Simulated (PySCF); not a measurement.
C5H13FSi

```yaml
atoms:
  - { symbol: C, position_ang: [-2.0243, -1.1608, 0.0543] }
  - { symbol: Si, position_ang: [-0.9875, -0.1685, -1.1840] }
  - { symbol: C, position_ang: [0.3697, 0.8348, -0.2672] }
  - { symbol: C, position_ang: [-0.2458, 2.0174, 0.4793] }
  - { symbol: C, position_ang: [1.2038, 0.0098, 0.7145] }
  - { symbol: C, position_ang: [1.9751, -1.1240, 0.0612] }
  - { symbol: F, position_ang: [1.1354, -2.1644, -0.2666] }
  - { symbol: H, position_ang: [-2.8716, -1.6215, -0.4439] }
  - { symbol: H, position_ang: [-1.4401, -1.9561, 0.5067] }
  - { symbol: H, position_ang: [-2.4145, -0.5327, 0.8508] }
  - { symbol: H, position_ang: [-0.3883, -1.0359, -2.2003] }
  - { symbol: H, position_ang: [-1.8375, 0.8226, -1.8644] }
  - { symbol: H, position_ang: [1.0562, 1.2404, -1.0189] }
  - { symbol: H, position_ang: [-0.9289, 1.6704, 1.2517] }
  - { symbol: H, position_ang: [-0.7998, 2.6568, -0.2033] }
  - { symbol: H, position_ang: [0.5268, 2.6181, 0.9598] }
  - { symbol: H, position_ang: [1.9318, 0.6600, 1.2096] }
  - { symbol: H, position_ang: [0.5564, -0.4112, 1.4863] }
  - { symbol: H, position_ang: [2.7254, -1.5423, 0.7412] }
  - { symbol: H, position_ang: [2.4525, -0.8022, -0.8699] }
```

Geometry: GFN2-xTB.

Method: PBE0/pcSseg-1, SCF density, gas phase, non-relativistic (PySCF).

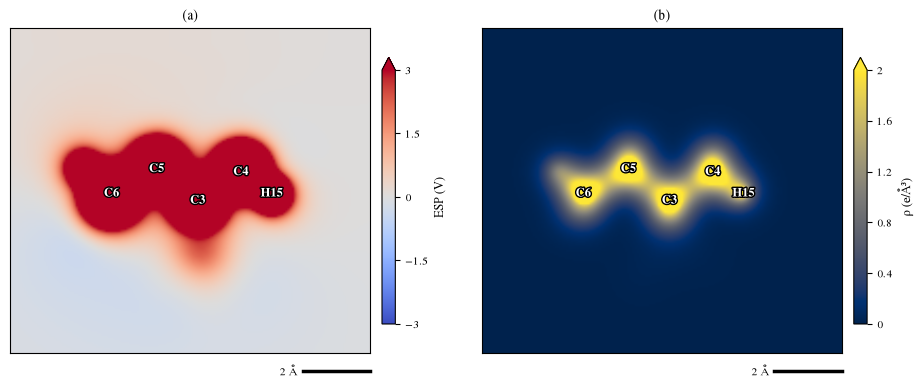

Figure 1. (a) electrostatic potential; (b) electron density on the plane of atoms C4, C3 and C5.

**Read the bonding off the picture.**

- The plane passes through C and H nuclei.
- C–C (1.52 Å): ρ at the midpoint is about 1.7 e/Å³.
- C–H (1.09 Å): the density is about 2 e/Å³ at the midpoint.
- In this plane, outside the dense part of the molecule, the potential is most negative (−0.4 V) near F7, which lies off the plane.

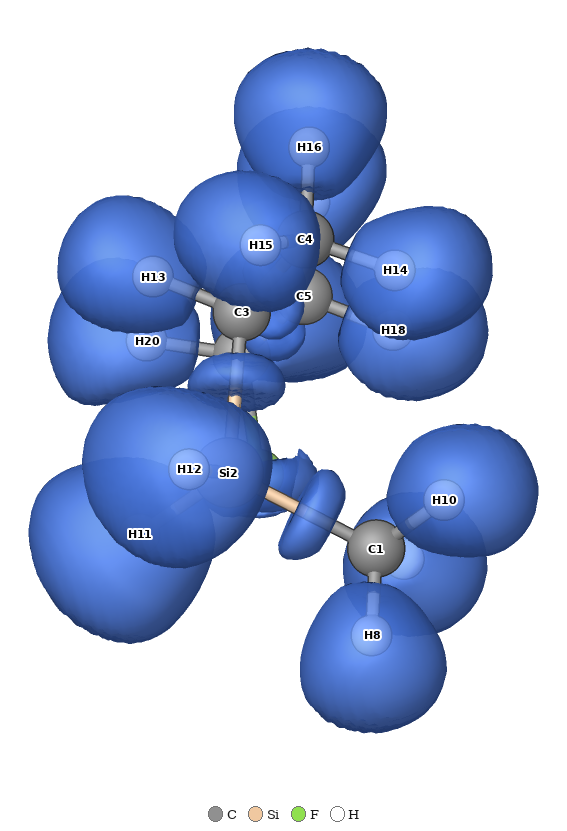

Figure 2. Isosurface of the ELF at 0.85 (blue), seen at an oblique angle. Only the valence region is drawn (cores and ρ < 0.01 e/Å³ removed).

**Where are the electrons localised?**

At this value the surface marks out three regions between bonded C–C atoms (shared pairs), two regions between bonded C–Si atoms (shared pairs), 13 regions around hydrogen nuclei and one region wrapped around F (its lone pairs, merged into a ring or cap). Profiles from the grid: C–F (1.38 Å): the ELF peaks at about 0.85 between the atoms (a shared but strongly polarised pair). C–C (1.52 Å): the ELF peaks at about 0.95 between the atoms; localised, covalent bonding.

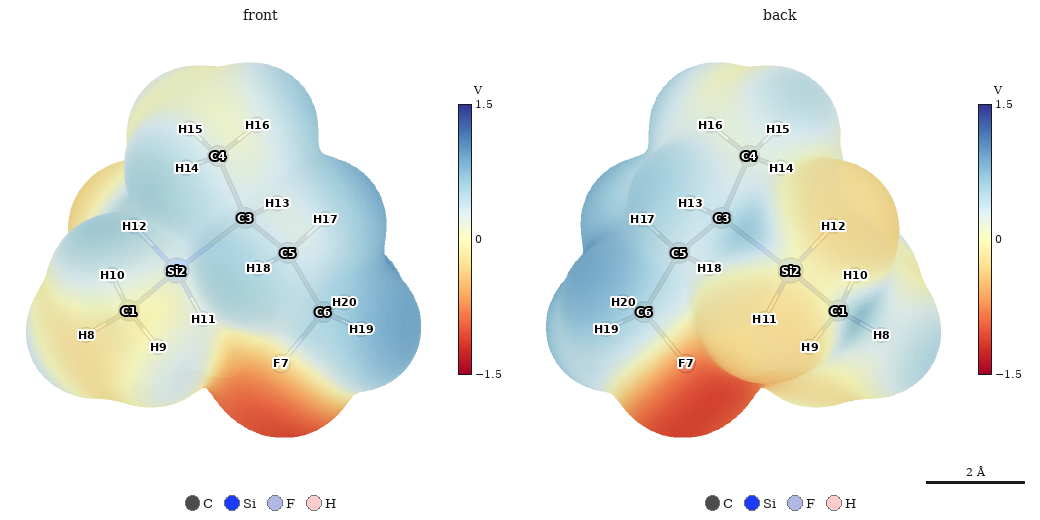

Figure 3. The electrostatic potential painted on the density surface at 0.002 e/bohr³, seen from the front and from behind; the colour scale runs from red (negative) to blue (positive).

**Where is the surface potential most negative and most positive?**

The most negative region (about −1.1 V) lies over F7, the most positive (about +1.0 V) over C6.

**How polar is the molecule by this calculation?**

Its dipole moment is 1.94 D.

Run time: the PBE0/pcSseg-1 NMR shielding run behind this (20 atoms in its input) took 43 s (wall time) on one thread of Arm Neoverse V1, with a peak memory of 0.86 GiB. The host was shared with other jobs.
